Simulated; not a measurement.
The calculation's input:

```
crystal:
  periodic: [false, false, false]
  atoms:
    - {symbol: O, position_ang: [-0.307899, 1.144280, -1.642907]}
    - {symbol: Si, position_ang: [0.817663, 0.561951, -0.606418]}
    - {symbol: O, position_ang: [0.302435, -0.778051, 0.201775]}
    - {symbol: P, position_ang: [-0.942202, -0.834855, 1.277569]}
    - {symbol: H, position_ang: [-0.998706, 1.706859, -1.290590]}
    - {symbol: H, position_ang: [1.170561, 1.605264, 0.391284]}
    - {symbol: H, position_ang: [1.964493, 0.123467, -1.421101]}
    - {symbol: H, position_ang: [-0.305873, -1.590906, 2.302551]}
    - {symbol: H, position_ang: [-1.611970, -1.984309, 0.770637]}
basis:
  gaussian: {orbitals: def2-TZVPP}
hamiltonian: {xc: pbe0, dispersion: d4}
output: {orbitals: {seedname: orbitals}}
```

Command:

```sh
dft run in.yaml --threads 2 --pin off --events-out ev --progress --plain --max-ram 4352MiB
```

Geometry: PBE0-D4/def2-TZVP.

These are results of an electronic-structure code, RKS PBE0-D4/def2-TZVPP, not measurements.

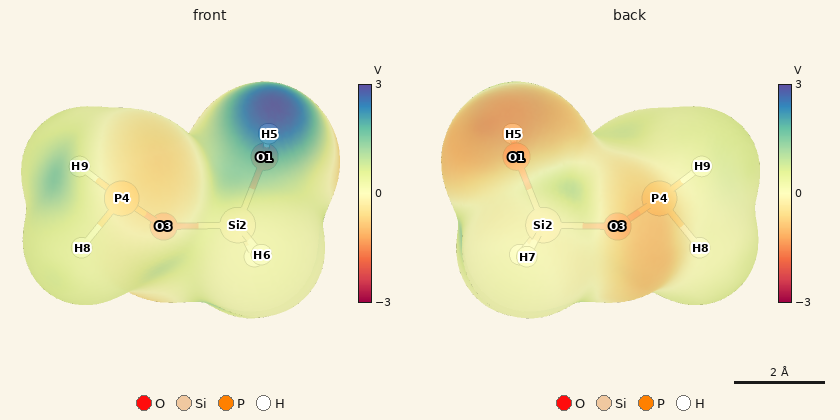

H$_{5}$O$_{2}$PSi (SMILES O[SiH2]OP). The molecular electrostatic potential painted on the density surface at 0.002 e/bohr³, seen from the front and from behind; red is negative and blue positive.

**Describe the electrostatic potential map.**

The most negative region (about −1.2 V, or −28 kcal/mol for a unit charge) lies over O1, the most positive (about +2.7 V, or +62 kcal/mol for a unit charge) over H5. O1 is a likely acceptor of a hydrogen bond.

Cost: a run of the PBE0-D4/def2-TZVPP single point behind this (9 atoms in its input) took 3.8 s (wall time) on 2 threads of Arm Neoverse V2. The host was shared, so the time is rough. The program was a development build.
